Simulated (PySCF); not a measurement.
Excited-state calculation, with input and output: C₃H₈O₂Si

- system: C₃H₈O₂Si
- method: TDDFT PBE0/def2-SVPD, vertical, gas phase, core orbitals frozen in the response (PySCF 2.14.0)

The geometry comes from this level: GFN2-xTB. It belongs to a series of runs on one base structure; here: PBE0/def2-SVPD; 6 states; damp 0.1.

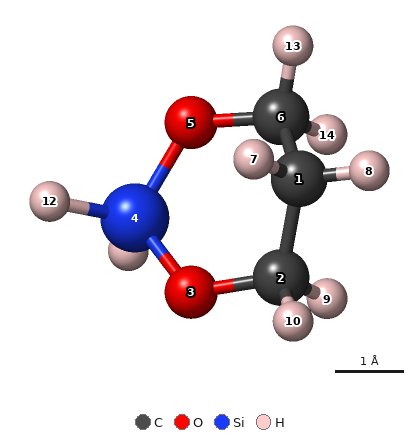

The structure (ball-and-stick view, seen at an oblique angle; atoms are numbered from 1 in the order of the input).

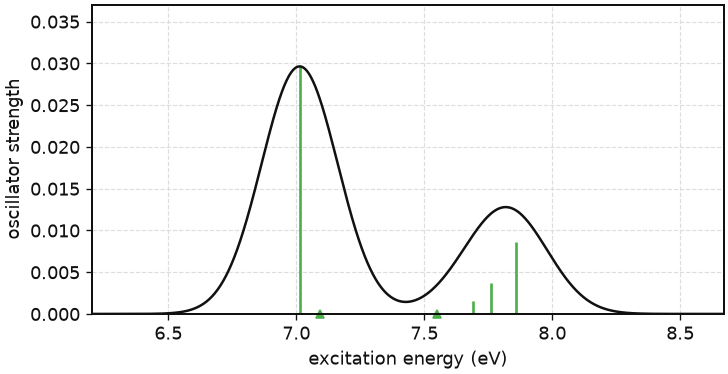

Computed excitations as sticks (degenerate states added up, dark ones marked on the axis), with a Gaussian envelope of 0.35 eV full width at half maximum, scaled to the tallest. Of the 6 states the lowest lies at 7.01 eV (f = 0.030); the strongest line is at 7.01 eV, or 177 nm (f = 0.030).

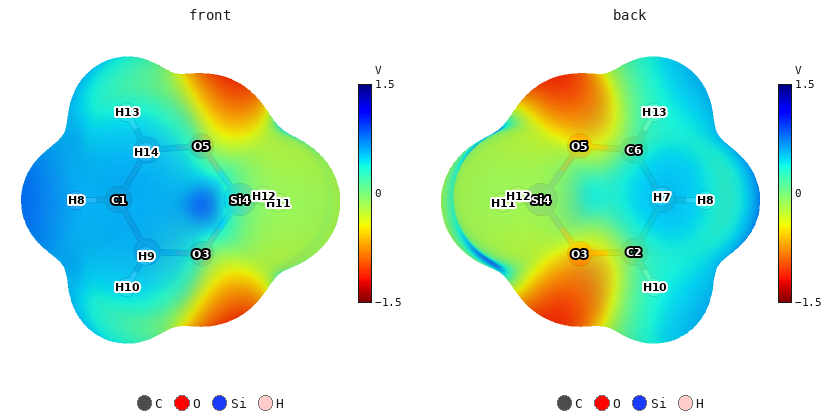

The molecular electrostatic potential painted on the density surface at 0.001 e/bohr³, seen face on and from behind; the colour scale runs from red (negative) to blue (positive).

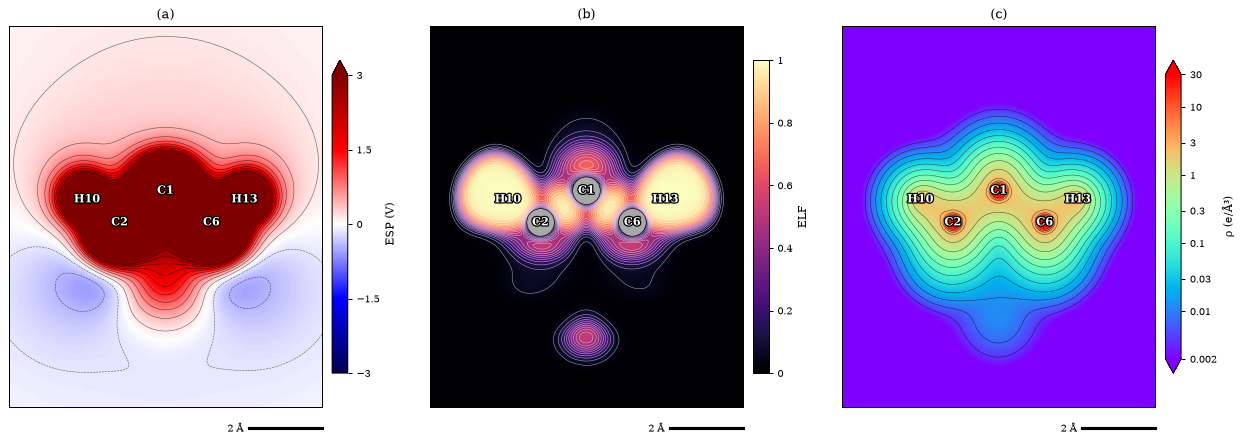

(a) electrostatic potential; (b) ELF; (c) total electron density on the plane of atoms C1, C2 and H10. Grey discs, where drawn, cover atomic cores.

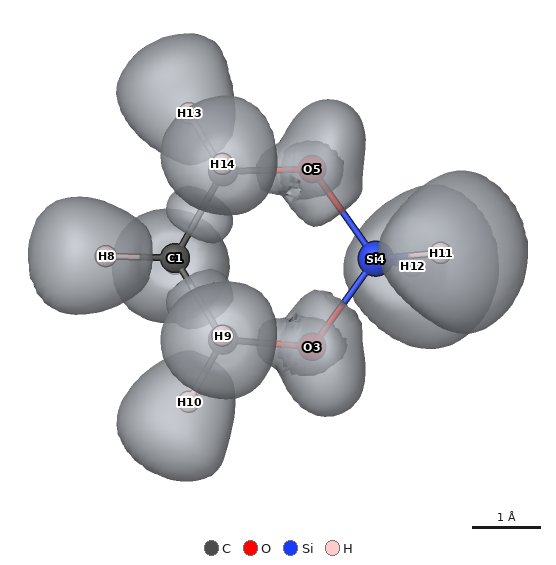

Isosurface of the electron localisation function at 0.75 (grey), seen face on. Core shells and regions of very low density are left out. C–C (1.53 Å): the ELF peaks at about 0.95 between the atoms (a shared electron pair).

The input that produced these results follows, with the program's output.

## Input file
```
{"job": {"kind": "uv", "xc": "PBE0", "basis": "def2-SVPD", "nstates": 6, "ntriplets": 2, "tda": false, "scf": {"damp": 0.1}}, "charge": 0, "multiplicity": 1}
C      1.177537     0.067993    -0.309917
C      0.350453     1.323550    -0.052471
O     -0.994151     1.159759    -0.412072
Si    -1.787650    -0.249588    -0.191551
O     -0.696024    -1.410419     0.161169
C      0.632695    -1.110792     0.489803
H      1.121413    -0.175665    -1.372523
H      2.216320     0.249068    -0.034661
H      0.410036     1.594041     1.010380
H      0.737471     2.160922    -0.643935
H     -2.692955    -0.101858     0.944713
H     -2.394084    -0.603886    -1.462043
H      1.220183    -2.013213     0.287462
H      0.698079    -0.890384     1.563479
```

The first line tells a small driver script what to run in PySCF; the rest is the geometry in Å.

Run as:
```bash
OMP_NUM_THREADS=1 python <driver script> task.json out
```

## The program's output
```
damping 0.10 in the first 6 cycles
final grid: 110944 points
cycle   1  E = -558.3027526838  dE =  8.582e-01  |g| = 8.330e-01  |ddm| = 5.184e+00
cycle   2  E = -558.2152853411  dE =  8.747e-02  |g| = 1.077e+00  |ddm| = 2.064e+00
cycle   3  E = -558.1028786732  dE =  1.124e-01  |g| = 1.354e+00  |ddm| = 2.270e+00
cycle   4  E = -557.7689099287  dE =  3.340e-01  |g| = 1.845e+00  |ddm| = 2.954e+00
cycle   5  E = -557.4660602807  dE =  3.028e-01  |g| = 2.295e+00  |ddm| = 3.699e+00
cycle   6  E = -552.5610864904  dE =  4.905e+00  |g| = 4.445e+00  |ddm| = 8.601e+01
cycle   7  E = -539.1463830232  dE =  1.341e+01  |g| = 7.938e+00  |ddm| = 8.574e+01
cycle   8  E = -557.4334299648  dE = -1.829e+01  |g| = 2.217e+00  |ddm| = 1.031e+01
cycle   9  E = -558.1417064802  dE = -7.083e-01  |g| = 1.029e+00  |ddm| = 3.763e+00
cycle  10  E = -558.3941188943  dE = -2.524e-01  |g| = 4.169e-01  |ddm| = 1.679e+00
cycle  11  E = -558.4276237237  dE = -3.350e-02  |g| = 1.745e-01  |ddm| = 6.723e-01
cycle  12  E = -558.4338588391  dE = -6.235e-03  |g| = 2.105e-02  |ddm| = 2.458e-01
cycle  13  E = -558.4339659389  dE = -1.071e-04  |g| = 4.716e-03  |ddm| = 4.442e-02
cycle  14  E = -558.4339705853  dE = -4.646e-06  |g| = 1.930e-03  |ddm| = 1.103e-02
cycle  15  E = -558.4339714147  dE = -8.294e-07  |g| = 3.125e-04  |ddm| = 2.632e-03
cycle  16  E = -558.4339714295  dE = -1.475e-08  |g| = 1.696e-04  |ddm| = 5.917e-04
cycle  17  E = -558.4339714347  dE = -5.212e-09  |g| = 3.852e-05  |ddm| = 2.182e-04
cycle  18  E = -558.4339714350  dE = -3.226e-10  |g| = 5.779e-06  |ddm| = 7.697e-05
converged SCF energy = -558.4339714350

Static polarisability (au): isotropic 63.576, principal 58.510 61.637 70.583

Singlet excitations
state   eV       nm        f      main configurations
  1   7.0127    176.8   0.02963   H->L 0.92
  2   7.0924    174.8   0.00008   H->L+1 0.98
  3   7.5494    164.2   0.00011   H-1->L 0.98
  4   7.6903    161.2   0.00155   H-2->L 0.89
  5   7.7604    159.8   0.00367   H-1->L+1 0.98
  6   7.8588    157.8   0.00864   H->L+2 0.71, H->L+3 0.17

Triplet excitations (Tamm-Dancoff, eV): 6.7561 6.7632
```

## Results in brief

```json
{"quantity": "outcome", "value": "converged"}
{"quantity": "total energy", "value": "−558.433971 hartree"}
{"quantity": "HOMO", "value": "−7.75 eV"}
{"quantity": "LUMO", "value": "0.48 eV"}
{"quantity": "dipole moment", "value": "1.94 D"}
{"quantity": "mean polarisability", "value": "63.58 a.u."}
{"quantity": "lowest singlet excitation", "value": "7.01 eV"}
{"quantity": "hardware", "value": "1 CPU thread, shared host"}
{"quantity": "wall time", "value": "23 s"}
{"quantity": "peak memory", "value": "0.76 GiB"}
```

## Notes

Settings chosen away from the usual ones: PBE0/def2-SVPD; 6 states; damp 0.1.

Hardware: one thread of AMD EPYC 9R14. The machine was shared with other jobs.
